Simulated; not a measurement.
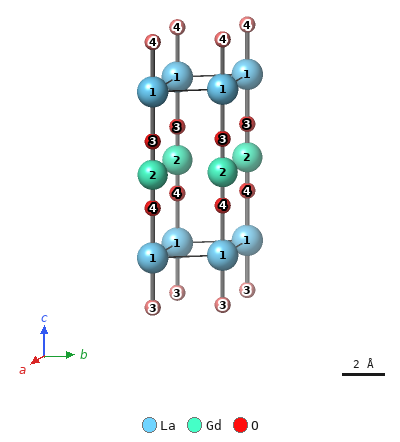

Fig. 1: The starting structure (ball-and-stick view of the cell of the calculation, seen slightly off an axis; neighbours outside the cell are drawn fainter; atoms are numbered from 1 in the order of the input).

## LaGdO2: geometry relaxation (part 1 of 2)

- system: LaGdO2 (4 atoms in the cell)
- method: DFT PBE, scalar-relativistic, plane waves, PAW, spin-polarised

The structure was made by a generator, so it may or may not be a known phase. Figures and captions count atoms from 1; the log counts them from 0 in places.

**Log**
```
La: projections on atomic orbitals take those of the free atom [Kr 4d10] 4f0 5s2 5p6 5d1 6s2, of charge +0.00 (hamiltonian.pseudopotentials.projection_atoms); the dataset's partial waves leave at most 1.9e-5 of an orbital's norm unspanned inside its sphere
Gd: projections on atomic orbitals take those of the free atom [Kr 4d10] 4f7 5s2 5p6 5d1 6s2, of charge +0.00 (hamiltonian.pseudopotentials.projection_atoms); the dataset's partial waves leave at most 2.5e-4 of an orbital's norm unspanned inside its sphere
Engine: dft, x86_64-unknown-linux-gnu
Pseudopotentials: kind: paw
Pseudopotential: La, paw, valence charge 11, recommended cutoff 420 eV (normal), La.paw
Pseudopotential: Gd, paw, valence charge 18, recommended cutoff 420 eV (normal), Gd.paw
Pseudopotential: O, paw, valence charge 6, recommended cutoff 420 eV (normal), O.paw
Functional definition: PBE
  parameter kappa = 0.804
  parameter beta = 0.06672455060314922
  exchange = pbe_x(kappa = kappa, mu = beta*pi^2/3)
  correlation = pbe_c(beta = beta)
Crystal: 4 atoms, lattice volume = 83.987 Å³
Basis set: ecut = 420 eV, 1623 PW (Γ), exchange–correlation on 48×48×120 points (8 copies of the dense FFT grid, shifted against one another)
Bands: 29, of which v1, the nominal top of the filled ones, is band 21 counted from 1 (20 counted from 0)
Symmetry: 24 space group operations
Space group: P6/mmm (ITA 191), of the structure as read, at distance tolerance 4.4e-5 Å
Magnetic group: BNS 191.233 (UNI 1463), of the structure as read, at distance tolerance 4.4e-5 Å
k-points: 14 of 72
Non-local potential: La, projectors of the file, l = 0: 3, l = 1: 2, l = 2: 2, l = 3: 3
Non-local potential: Gd, projectors of the file, l = 0: 3, l = 1: 2, l = 2: 2, l = 3: 3
Non-local potential: O, projectors of the file, l = 0: 2, l = 1: 2, l = 2: 1
PAW form: soft (Blöchl's): semilocal exchange-correlation on the pseudo side does not see the compensation charge
PAW one-centre angular grid: La, 590 points (default); XC on 64 Gauss nodes
PAW one-centre angular grid: Gd, 590 points (default); XC on 64 Gauss nodes
PAW one-centre angular grid: O, 110 points (default); XC on 64 Gauss nodes
Initial density: superposition of atomic densities (chi_scale 0.1, normalization cell, long waves kept (reshape's long-wave potential 0.48 eV rms))
Starting moments: Σ|m| = 7 μB on 1 of 4 sites
Initial wavefunctions: pseudopotential atomic-orbital guess
Functional: x = pbe(κ = 0.804, μ = 0.2195149727645171), c = pbe(β = 0.06672455060314922)
SCF iter   1: F=—  HF=-16717.308985 eV  |F-HF|=—  |Δ(HF+E_count)|=         —  Δρ=1.36e-1 (↑1.36e-1 ↓1.36e-1)  dr2=8.46e1  dr2_m=7.98e0  M=5.242 μB ∫|m|=6.350 μB  β_m=1.00  ethr=3.10e-3  ⟨swp⟩=5.1  Hψ=3098  notcnv=0
preconditioner: auto → Kerker (q_TF=auto, 2.421 Å⁻¹)  [metal: Δε(μ)=0.079 eV  Ē_g=9.307 eV  σ=0.100 eV  W_gap=0.39  n_scr=24 (ndim 8)  ℏωp=24.3 eV  f_vac=0.000  D(μ)=6.00/eV (n_scr^D=50)]
spin=Collinear: Kerker preconditioning applied to the charge; magnetization (m = ρ↑ − ρ↓) channel mixes plain (no charge-response kernel on spin).
SCF iter   2: F=—  HF=-16713.328730 eV  |F-HF|=—  |Δ(HF+E_count)|=    3.98e0  Δρ=5.94e-2 (↑5.94e-2 ↓3.67e-2)  dr2=8.95e0  dr2_m=4.45e-1  M=5.710 μB ∫|m|=5.969 μB  β_m=0.56  ethr=3.10e-3  ⟨swp⟩=4.9  Hψ=2296  notcnv=0  defer=39
Mixer restart at iter 2: flushing history
SCF iter   3: F=—  HF=-16713.664108 eV  |F-HF|=—  |Δ(HF+E_count)|=   3.35e-1  Δρ=4.82e-2 (↑3.88e-2 ↓4.82e-2)  dr2=7.77e0  dr2_m=8.19e-1  M=6.125 μB ∫|m|=6.424 μB  β_m=1.00  ethr=3.10e-3  ⟨swp⟩=4.1  Hψ=1798  notcnv=0  defer=35
SCF iter   4: F=—  HF=-16713.356067 eV  |F-HF|=—  |Δ(HF+E_count)|=   3.08e-1  Δρ=2.11e-2 (↑2.11e-2 ↓2.01e-2)  dr2=3.93e0  dr2_m=1.02e-2  M=6.271 μB ∫|m|=6.554 μB  β_m=1.00  ethr=3.10e-3  ⟨swp⟩=2.8  Hψ=1366  notcnv=0  defer=38
SCF iter   5: F=—  HF=-16713.300242 eV  |F-HF|=—  |Δ(HF+E_count)|=   5.58e-2  Δρ=9.01e-3 (↑9.01e-3 ↓6.61e-3)  dr2=3.89e-1  dr2_m=7.81e-3  M=6.183 μB ∫|m|=6.511 μB  β_m=0.30  ethr=3.10e-3  ⟨swp⟩=3.7  Hψ=1821  notcnv=0  defer=44
Mixer restart at iter 5: flushing history
spin-set hold released at iteration 5 (site moments contracting): the magnetisation degrees of freedom join the quasi-Newton model from the next iteration; the mixer history was flushed
SCF iter   6: F=—  HF=-16713.684282 eV  |F-HF|=—  |Δ(HF+E_count)|=   3.84e-1  Δρ=7.56e-3 (↑5.00e-3 ↓7.56e-3)  dr2=2.51e-1  dr2_m=7.08e-3  M=6.183 μB ∫|m|=6.537 μB  β_m=0.63  ethr=9.48e-4  ⟨swp⟩=3.1  Hψ=1352  notcnv=0  defer=47
SCF iter   7: F=—  HF=-16714.526211 eV  |F-HF|=—  |Δ(HF+E_count)|=   8.42e-1  Δρ=3.47e-2 (↑2.50e-2 ↓3.47e-2)  dr2=4.12e0  dr2_m=2.32e-2  M=5.987 μB ∫|m|=6.375 μB  β_m=0.43  ethr=6.11e-4  ⟨swp⟩=4.5  Hψ=2414  notcnv=0  defer=53  recentre
SCF iter   8: F=—  HF=-16714.068820 eV  |F-HF|=—  |Δ(HF+E_count)|=   4.57e-1  Δρ=3.90e-3 (↑2.27e-3 ↓3.90e-3)  dr2=5.83e-2  dr2_m=3.21e-3  M=6.124 μB ∫|m|=6.529 μB  β_m=0.62  ethr=6.11e-4  ⟨swp⟩=4.0  Hψ=2300  notcnv=0  defer=44
SCF iter   9: F=—  HF=-16714.067675 eV  |F-HF|=—  |Δ(HF+E_count)|=   1.14e-3  Δρ=2.90e-3 (↑1.45e-3 ↓2.90e-3)  dr2=2.72e-2  dr2_m=8.20e-4  M=6.083 μB ∫|m|=6.505 μB  β_m=0.81  ethr=1.42e-4  ⟨swp⟩=2.3  Hψ=1193  notcnv=0  defer=42
SCF iter  10: F=—  HF=-16714.071850 eV  |F-HF|=—  |Δ(HF+E_count)|=   4.17e-3  Δρ=1.71e-3 (↑1.04e-3 ↓1.71e-3)  dr2=9.41e-3  dr2_m=2.96e-4  M=5.987 μB ∫|m|=6.427 μB  β_m=0.83  ethr=6.65e-5  ⟨swp⟩=2.7  Hψ=1473  notcnv=0  defer=42
SCF iter  11: F=—  HF=-16714.073264 eV  |F-HF|=—  |Δ(HF+E_count)|=   1.41e-3  Δρ=1.33e-3 (↑3.03e-4 ↓1.33e-3)  dr2=2.91e-3  dr2_m=4.07e-4  M=5.946 μB ∫|m|=6.388 μB  β_m=0.87  ethr=2.29e-5  ⟨swp⟩=2.0  Hψ=1037  notcnv=0  defer=42
SCF iter  12: F=—  HF=-16714.073678 eV  |F-HF|=—  |Δ(HF+E_count)|=   4.14e-4  Δρ=5.86e-4 (↑2.45e-4 ↓5.86e-4)  dr2=4.89e-4  dr2_m=1.21e-4  M=5.930 μB ∫|m|=6.368 μB  β_m=0.94  ethr=7.09e-6  ⟨swp⟩=2.0  Hψ=985  notcnv=0  defer=42
SCF iter  13: F=—  HF=-16714.073787 eV  |F-HF|=—  |Δ(HF+E_count)|=   1.09e-4  Δρ=2.06e-4 (↑2.06e-4 ↓1.57e-4)  dr2=2.52e-5  dr2_m=2.06e-5  M=5.923 μB ∫|m|=6.358 μB  β_m=0.94  ethr=1.19e-6  ⟨swp⟩=2.2  Hψ=1308  notcnv=0  defer=42
SCF iter  14: F=—  HF=-16714.073296 eV  |F-HF|=—  |Δ(HF+E_count)|=   4.91e-4  Δρ=2.74e-5 (↑2.74e-5 ↓2.40e-5)  dr2=7.96e-7  dr2_m=2.05e-7  M=5.922 μB ∫|m|=6.354 μB  β_m=0.95  ethr=6.14e-8  ⟨swp⟩=2.1  Hψ=1359  notcnv=0  defer=42
SCF iter  15: F=—  HF=-16714.073298 eV  |F-HF|=—  |Δ(HF+E_count)|=   1.33e-6  Δρ=1.02e-5 (↑8.03e-6 ↓1.02e-5)  dr2=1.73e-7  dr2_m=4.24e-8  M=5.922 μB ∫|m|=6.353 μB  β_m=0.98  ethr=1.94e-9  ⟨swp⟩=2.2  Hψ=1360  notcnv=0  defer=42
SCF iter  16: F=-16714.073298 eV  HF=-16714.073298 eV  |F-HF|=3.39e-8  |Δ(HF+E_count)|=   2.52e-7  Δρ=5.50e-6 (↑5.50e-6 ↓3.84e-6)  dr2=3.47e-8  dr2_m=8.95e-9  M=5.922 μB ∫|m|=6.353 μB  ethr=2.44e-10  ⟨swp⟩=11.0  Hψ=4562  notcnv=0
SCF 1 converged in 16 iterations: F = -16714.073298 eV  dr2 = 3.47e-8
  greatest PAW one-centre occupation: 1.001 electrons in one spin orbital (limit 2), on the Gd atom at site 1 (counted from 0), in its partial waves of l = 0
relax step   1: F+E_penalty+E_count = -16714.07329802 eV  Δ(F+E_penalty+E_count) = +0.000e0 eV  max|allowed force component| = 1.030e1 eV/Å  Δτ_max = 0.0000 Å  P = +25.215 GPa  Ω = 83.987 Å³  (16 SCF iters, dr2 threshold 1.00e-7 eV, accepted)
Crystal: 4 atoms, lattice volume = 92.281 Å³
Basis set: ecut = 420 eV, 1743 PW (Γ), exchange–correlation on 48×48×120 points (8 copies of the dense FFT grid, shifted against one another)
Initial density: handed on by an earlier stage of this run
Starting moments: Σ|m| = 7 μB on 1 of 4 sites; this step starts from the density that it was given
Initial wavefunctions: those handed on with the density
SCF iter   1: F=—  HF=-16717.329571 eV  |F-HF|=—  |Δ(HF+E_count)|=         —  Δρ=4.29e-2 (↑4.29e-2 ↓1.65e-2)  dr2=8.08e0  dr2_m=3.95e-1  M=6.669 μB ∫|m|=6.706 μB  β_m=0.30  ethr=3.10e-3  ⟨swp⟩=12.8  Hψ=5430  notcnv=0
preconditioner: auto → Kerker (q_TF=auto, 2.383 Å⁻¹)  [metal: Δε(μ)=0.023 eV  Ē_g=10.959 eV  σ=0.100 eV  W_gap=0.13  n_scr=24 (ndim 8)  ℏωp=22.9 eV  f_vac=0.048  D(μ)=6.24/eV (n_scr^D=56)]
spin=Collinear: Kerker preconditioning applied to the charge; magnetization (m = ρ↑ − ρ↓) channel mixes plain (no charge-response kernel on spin).
SCF iter   2: F=—  HF=-16716.884894 eV  |F-HF|=—  |Δ(HF+E_count)|=   4.45e-1  Δρ=1.80e-2 (↑1.80e-2 ↓1.47e-2)  dr2=2.34e0  dr2_m=1.13e-1  M=6.479 μB ∫|m|=6.736 μB  β_m=0.40  ethr=3.10e-3  ⟨swp⟩=3.0  Hψ=1505  notcnv=0  defer=55
preconditioner: auto → Resta (q_TF=auto, 2.383 Å⁻¹)  ε∞=5.4  [insulator: Δε(μ)=0.114 eV  Ē_g=10.851 eV  σ=0.100 eV  W_gap=0.55  n_scr=24 (ndim 8)  ℏωp=22.9 eV  f_vac=0.047  D(μ)=2.50/eV (n_scr^D=22)  ε∞_Penn≈5.4]
spin=Collinear: Resta preconditioning applied to the charge; magnetization (m = ρ↑ − ρ↓) channel mixes plain (no charge-response kernel on spin).
SCF iter   3: F=—  HF=-16716.725908 eV  |F-HF|=—  |Δ(HF+E_count)|=   1.59e-1  Δρ=1.57e-2 (↑1.57e-2 ↓8.91e-3)  dr2=3.52e-1  dr2_m=4.12e-2  M=6.635 μB ∫|m|=6.857 μB  β_m=0.36  ethr=3.10e-3  ⟨swp⟩=3.7  Hψ=1669  notcnv=0  defer=55
SCF iter   4: F=—  HF=-16716.659855 eV  |F-HF|=—  |Δ(HF+E_count)|=   6.61e-2  Δρ=5.74e-3 (↑5.28e-3 ↓5.74e-3)  dr2=9.17e-2  dr2_m=1.63e-2  M=6.666 μB ∫|m|=6.955 μB  β_m=0.52  ethr=8.58e-4  ⟨swp⟩=3.0  Hψ=1565  notcnv=0  defer=46
SCF iter   5: F=—  HF=-16716.660404 eV  |F-HF|=—  |Δ(HF+E_count)|=   5.50e-4  Δρ=2.79e-3 (↑2.79e-3 ↓2.35e-3)  dr2=3.51e-2  dr2_m=1.45e-3  M=6.683 μB ∫|m|=7.012 μB  β_m=0.58  ethr=2.24e-4  ⟨swp⟩=3.3  Hψ=1554  notcnv=0  defer=41
SCF iter   6: F=—  HF=-16716.662307 eV  |F-HF|=—  |Δ(HF+E_count)|=   1.90e-3  Δρ=1.95e-3 (↑1.95e-3 ↓1.41e-3)  dr2=5.24e-3  dr2_m=1.31e-3  M=6.784 μB ∫|m|=7.134 μB  β_m=0.79  ethr=8.57e-5  ⟨swp⟩=3.1  Hψ=1602  notcnv=0  defer=41
SCF iter   7: F=—  HF=-16716.675897 eV  |F-HF|=—  |Δ(HF+E_count)|=   1.36e-2  Δρ=1.00e-3 (↑1.00e-3 ↓8.38e-4)  dr2=3.40e-4  dr2_m=6.48e-4  M=6.915 μB ∫|m|=7.284 μB  β_m=0.89  ethr=1.28e-5  ⟨swp⟩=2.4  Hψ=1542  notcnv=0  defer=41
SCF iter   8: F=—  HF=-16716.680007 eV  |F-HF|=—  |Δ(HF+E_count)|=   4.11e-3  Δρ=8.83e-4 (↑8.83e-4 ↓2.88e-4)  dr2=6.76e-3  dr2_m=1.63e-4  M=6.959 μB ∫|m|=7.338 μB  β_m=0.89  ethr=8.30e-7  ⟨swp⟩=3.1  Hψ=1731  notcnv=0  defer=41
SCF iter   9: F=—  HF=-16716.678303 eV  |F-HF|=—  |Δ(HF+E_count)|=   1.70e-3  Δρ=6.74e-4 (↑6.74e-4 ↓5.50e-4)  dr2=2.18e-4  dr2_m=2.53e-4  M=6.958 μB ∫|m|=7.334 μB  β_m=0.80  ethr=8.30e-7  ⟨swp⟩=2.7  Hψ=1685  notcnv=0  defer=40
SCF iter  10: F=—  HF=-16716.679392 eV  |F-HF|=—  |Δ(HF+E_count)|=   1.09e-3  Δρ=1.37e-4 (↑1.37e-4 ↓5.49e-5)  dr2=1.11e-5  dr2_m=5.24e-6  M=6.946 μB ∫|m|=7.319 μB  β_m=0.90  ethr=5.32e-7  ⟨swp⟩=2.6  Hψ=1483  notcnv=0  defer=40
SCF iter  11: F=—  HF=-16716.679398 eV  |F-HF|=—  |Δ(HF+E_count)|=   5.42e-6  Δρ=1.15e-4 (↑1.15e-4 ↓4.41e-5)  dr2=1.95e-5  dr2_m=2.61e-6  M=6.943 μB ∫|m|=7.319 μB  β_m=0.90  ethr=2.72e-8  ⟨swp⟩=2.6  Hψ=1544  notcnv=0  defer=40
SCF iter  12: F=—  HF=-16716.679396 eV  |F-HF|=—  |Δ(HF+E_count)|=   2.31e-6  Δρ=2.54e-5 (↑2.54e-5 ↓1.71e-5)  dr2=9.25e-7  dr2_m=3.21e-7  M=6.944 μB ∫|m|=7.319 μB  β_m=0.95  ethr=2.72e-8  ⟨swp⟩=2.0  Hψ=1207  notcnv=0  defer=40
iter 13 did not close the SCF: its close was put off until two iterations running show no level that it waits for move by more than its bar (scf_convergence_deferred on its scf_iter line)
SCF iter  13: F=-16716.679397 eV  HF=-16716.679397 eV  |F-HF|=1.06e-8  |Δ(HF+E_count)|=   1.17e-6  Δρ=4.15e-6 (↑4.15e-6 ↓3.62e-6)  dr2=2.64e-8  dr2_m=7.48e-9  M=6.944 μB ∫|m|=7.319 μB  β_m=0.86  ethr=9.76e-10  ⟨swp⟩=11.5  Hψ=4858  notcnv=0
iter 14 did not close the SCF: its close was put off until two iterations running show no level that it waits for move by more than its bar (scf_convergence_deferred on its scf_iter line)
SCF iter  14: F=-16716.679397 eV  HF=-16716.679397 eV  |F-HF|=1.45e-8  |Δ(HF+E_count)|=   2.10e-8  Δρ=3.07e-6 (↑3.07e-6 ↓1.86e-6)  dr2=2.03e-8  dr2_m=1.63e-9  M=6.944 μB ∫|m|=7.319 μB  β_m=0.93  ethr=6.45e-11  ⟨swp⟩=2.6  Hψ=3039  notcnv=0
SCF iter  15: F=-16716.679397 eV  HF=-16716.679397 eV  |F-HF|=2.96e-9  |Δ(HF+E_count)|=  8.33e-10  Δρ=1.51e-6 (↑1.00e-6 ↓1.51e-6)  dr2=5.78e-9  dr2_m=4.55e-10  M=6.944 μB ∫|m|=7.319 μB  ethr=4.95e-11  ⟨swp⟩=2.8  Hψ=2724  notcnv=0
the search or the solves at the SCF's close seem to have found levels that the self-consistency loop had missed (the run counts 3). By its estimate they hold under 1e-12 electrons; where the run keeps them, the occupations were computed again with them
SCF 2 converged in 15 iterations: F = -16716.679397 eV  dr2 = 5.78e-9
  greatest PAW one-centre occupation: 1.000 electrons in one spin orbital (limit 2), on the Gd atom at site 1 (counted from 0), in its partial waves of l = 0
relax step   2: F+E_penalty+E_count = -16716.67939674 eV  Δ(F+E_penalty+E_count) = -2.606e0 eV  max|allowed force component| = 7.811e0 eV/Å  Δτ_max = 0.1306 Å  P = +16.835 GPa  Ω = 92.281 Å³  energy of the carried Pulay correction = -1.756e-2 eV  (15 SCF iters, dr2 threshold 4.00e-7 eV, accepted)
[... from here on the SCF iterations and repeated set-up lines of each step are left out, up to the last step ...]
SCF 3 converged in 19 iterations: F = -16718.833040 eV  dr2 = 2.38e-8
relax step   3: F+E_penalty+E_count = -16718.83303963 eV  Δ(F+E_penalty+E_count) = -2.154e0 eV  max|allowed force component| = 2.033e0 eV/Å  Δτ_max = 0.1948 Å  P = +6.607 GPa  Ω = 96.295 Å³  energy of the carried Pulay correction = -2.547e-2 eV  (19 SCF iters, dr2 threshold 4.00e-7 eV, accepted)
SCF 4 converged in 12 iterations: F = -16719.167429 eV  dr2 = 1.06e-10
relax step   4: F+E_penalty+E_count = -16719.16742933 eV  Δ(F+E_penalty+E_count) = -3.344e-1 eV  max|allowed force component| = 5.910e-1 eV/Å  Δτ_max = 0.0852 Å  P = +3.843 GPa  Ω = 104.943 Å³  energy of the carried Pulay correction = -4.140e-2 eV  (12 SCF iters, dr2 threshold 4.00e-7 eV, accepted)
SCF 5 converged in 12 iterations: F = -16719.174208 eV  dr2 = 1.05e-10
relax step   5: F+E_penalty+E_count = -16719.17420765 eV  Δ(F+E_penalty+E_count) = -6.778e-3 eV  max|allowed force component| = 5.026e-1 eV/Å  Δτ_max = 0.0369 Å  P = -2.642 GPa  Ω = 114.561 Å³  energy of the carried Pulay correction = -5.752e-2 eV  (12 SCF iters, dr2 threshold 4.00e-7 eV, accepted)
SCF 6 converged in 11 iterations: F = -16719.225631 eV  dr2 = 4.01e-11
relax step   6: F+E_penalty+E_count = -16719.22563092 eV  Δ(F+E_penalty+E_count) = -5.142e-2 eV  max|allowed force component| = 5.481e-2 eV/Å  Δτ_max = 0.0169 Å  P = -0.024 GPa  Ω = 109.898 Å³  energy of the carried Pulay correction = -4.990e-2 eV  (11 SCF iters, dr2 threshold 4.00e-7 eV, accepted)
SCF 7 converged in 5 iterations: F = -16719.225643 eV  dr2 = 7.61e-8
relax step   7: F+E_penalty+E_count = -16719.22564297 eV  Δ(F+E_penalty+E_count) = -1.205e-5 eV  max|allowed force component| = 6.825e-3 eV/Å  Δτ_max = 0.0019 Å  P = +0.008 GPa  Ω = 109.973 Å³  energy of the carried Pulay correction = -5.003e-2 eV  (5 SCF iters, dr2 threshold 1.88e-7 eV, accepted)
SCF 8 converged in 9 iterations: F = -16719.445821 eV  dr2 = 4.75e-10
relax step   8: F+E_penalty+E_count = -16719.44582150 eV  Δ(F+E_penalty+E_count) = -2.202e-1 eV  max|allowed force component| = 7.850e-4 eV/Å  Δτ_max = 0.0000 Å  P = +2.533 GPa  Ω = 109.973 Å³  stress off target by 3.10e0 GPa  SCF on the basis re-selected at this cell (its energy is not comparable with the rows above)  (9 SCF iters)
SCF 9 converged in 8 iterations: F = -16719.525220 eV  dr2 = 1.05e-7
relax step   9: F+E_penalty+E_count = -16719.52522024 eV  Δ(F+E_penalty+E_count) = -7.940e-2 eV  max|allowed force component| = 7.115e-2 eV/Å  Δτ_max = 0.0037 Å  P = +1.592 GPa  Ω = 115.845 Å³  energy of the carried Pulay correction = -1.020e-2 eV  (8 SCF iters, dr2 threshold 4.00e-7 eV, accepted)
SCF 10 converged in 40 iterations: F = -16719.575540 eV  dr2 = 7.06e-9
relax step  10: F+E_penalty+E_count = -16719.57554009 eV  Δ(F+E_penalty+E_count) = -5.032e-2 eV  max|allowed force component| = 1.801e-2 eV/Å  Δτ_max = 0.0003 Å  P = +0.309 GPa  Ω = 126.135 Å³  energy of the carried Pulay correction = -3.925e-2 eV  (40 SCF iters, dr2 threshold 4.00e-7 eV, accepted)
SCF 11 converged in 9 iterations: F = -16719.561376 eV  dr2 = 2.21e-7
relax step  11: F+E_penalty+E_count = -16719.56137596 eV  Δ(F+E_penalty+E_count) = +1.416e-2 eV  max|allowed force component| = 1.590e-2 eV/Å  Δτ_max = 0.0001 Å  P = -0.480 GPa  Ω = 132.262 Å³  energy of the carried Pulay correction = -5.707e-2 eV  (9 SCF iters, dr2 threshold 4.00e-7 eV, accepted)
SCF 12 converged in 8 iterations: F = -16719.574009 eV  dr2 = 1.86e-7
relax step  12: F+E_penalty+E_count = -16719.57400896 eV  Δ(F+E_penalty+E_count) = -1.263e-2 eV  max|allowed force component| = 1.975e-3 eV/Å  Δτ_max = 0.0007 Å  P = +0.001 GPa  Ω = 129.375 Å³  energy of the carried Pulay correction = -4.884e-2 eV  (8 SCF iters, dr2 threshold 4.00e-7 eV, accepted)
SCF 13 converged in 9 iterations: F = -16719.648664 eV  dr2 = 7.30e-10
relax step  13: F+E_penalty+E_count = -16719.64866351 eV  Δ(F+E_penalty+E_count) = -7.465e-2 eV  max|allowed force component| = 3.866e-3 eV/Å  Δτ_max = 0.0000 Å  P = +0.546 GPa  Ω = 129.375 Å³  stress off target by 7.83e-1 GPa  SCF on the basis re-selected at this cell (its energy is not comparable with the rows above)  (9 SCF iters)
SCF 14 converged in 9 iterations: F = -16719.657458 eV  dr2 = 6.10e-8
relax step  14: F+E_penalty+E_count = -16719.65745775 eV  Δ(F+E_penalty+E_count) = -8.794e-3 eV  max|allowed force component| = 3.418e-3 eV/Å  Δτ_max = 0.0001 Å  P = +0.303 GPa  Ω = 133.206 Å³  energy of the carried Pulay correction = -5.152e-3 eV  (9 SCF iters, dr2 threshold 4.00e-7 eV, accepted)
SCF 15 converged in 11 iterations: F = -16719.655792 eV  dr2 = 1.16e-9
relax step  15: F+E_penalty+E_count = -16719.65579200 eV  Δ(F+E_penalty+E_count) = +1.666e-3 eV  max|allowed force component| = 2.736e-3 eV/Å  Δτ_max = 0.0001 Å  P = +0.006 GPa  Ω = 137.239 Å³  energy of the carried Pulay correction = -1.204e-2 eV  (11 SCF iters, accepted)
iter 1 solved again at ethr=5.29e-7 eV; its pass at ethr=3.10e-3 eV (dr2=2.17e-4 eV) is discarded
SCF iter   1: F=—  HF=-16719.668776 eV  |F-HF|=—  |Δ(HF+E_count)|=         —  Δρ=1.86e-4 (↑1.86e-4 ↓1.86e-4)  dr2=3.11e-5  dr2_m=5.60e-7  M=7.137 μB ∫|m|=8.003 μB  β_m=0.30  ethr=5.29e-7  ⟨swp⟩=4.3  Hψ=5920  notcnv=0
preconditioner: auto → Kerker (q_TF=auto, 2.231 Å⁻¹)  [metal: Δε(μ)=0.052 eV  Ē_g=8.047 eV  σ=0.100 eV  W_gap=0.28  n_scr=24 (ndim 8)  ℏωp=17.1 eV  f_vac=0.087  D(μ)=3.41/eV (n_scr^D=22)]
spin=Collinear: Kerker preconditioning applied to the charge; magnetization (m = ρ↑ − ρ↓) channel mixes plain (no charge-response kernel on spin).
SCF iter   2: F=—  HF=-16719.669111 eV  |F-HF|=—  |Δ(HF+E_count)|=   3.34e-4  Δρ=1.20e-4 (↑1.20e-4 ↓1.20e-4)  dr2=9.80e-6  dr2_m=2.70e-7  M=7.137 μB ∫|m|=8.003 μB  β_m=0.45  ethr=7.59e-8  ⟨swp⟩=2.0  Hψ=1206  notcnv=0
SCF iter   3: F=—  HF=-16719.669393 eV  |F-HF|=—  |Δ(HF+E_count)|=   2.82e-4  Δρ=5.21e-5 (↑5.17e-5 ↓5.21e-5)  dr2=1.88e-6  dr2_m=5.62e-8  M=7.137 μB ∫|m|=8.003 μB  β_m=0.55  ethr=2.39e-8  ⟨swp⟩=2.2  Hψ=1206  notcnv=0
SCF iter   4: F=—  HF=-16719.669450 eV  |F-HF|=—  |Δ(HF+E_count)|=   5.68e-5  Δρ=7.94e-6 (↑6.81e-6 ↓7.94e-6)  dr2=2.36e-7  dr2_m=3.76e-9  M=7.137 μB ∫|m|=8.003 μB  β_m=0.47  ethr=4.58e-9  ⟨swp⟩=2.0  Hψ=1303  notcnv=0
SCF iter   5: F=—  HF=-16719.669451 eV  |F-HF|=—  |Δ(HF+E_count)|=   1.26e-6  Δρ=2.61e-6 (↑2.21e-6 ↓2.61e-6)  dr2=1.51e-8  dr2_m=1.57e-9  M=7.137 μB ∫|m|=8.003 μB  β_m=0.65  ethr=5.76e-10  ⟨swp⟩=2.0  Hψ=1291  notcnv=0
SCF iter   6: F=—  HF=-16719.669451 eV  |F-HF|=—  |Δ(HF+E_count)|=   5.04e-8  Δρ=1.23e-6 (↑9.25e-7 ↓1.23e-6)  dr2=4.20e-9  dr2_m=7.39e-10  M=7.137 μB ∫|m|=8.003 μB  β_m=0.81  ethr=6.24e-12  ⟨swp⟩=8.2  Hψ=3623  notcnv=0
SCF iter   7: F=-16719.669451 eV  HF=-16719.669451 eV  |F-HF|=1.68e-9  |Δ(HF+E_count)|=   1.48e-8  Δρ=6.55e-7 (↑6.55e-7 ↓5.02e-7)  dr2=7.44e-10  dr2_m=3.77e-10  M=7.137 μB ∫|m|=8.003 μB  ethr=6.24e-12  ⟨swp⟩=5.5  Hψ=3013  notcnv=0
SCF 16 converged in 7 iterations: F = -16719.669451 eV  dr2 = 7.44e-10
relax step  16: F+E_penalty+E_count = -16719.66945107 eV  Δ(F+E_penalty+E_count) = -1.366e-2 eV  max|allowed force component| = 2.987e-3 eV/Å  Δτ_max = 0.0000 Å  P = +0.039 GPa  Ω = 137.239 Å³  stress off target by 1.12e-1 GPa  SCF on the basis re-selected at this cell (its energy is not comparable with the rows above)  (7 SCF iters)
```

Cost: the PBE cell relaxation behind this (4 atoms in its input) needed 86 s of wall time on one thread of Intel Xeon 6975P-C (Granite Rapids), with a peak memory of 0.61 GiB. Command: `dft run input.yaml --threads 1 --pin off --max-ram 2560MiB --backend cpu --events-out ev --progress --plain --runs-dir out`. The host was shared, so the time is rough. The program was a development build.
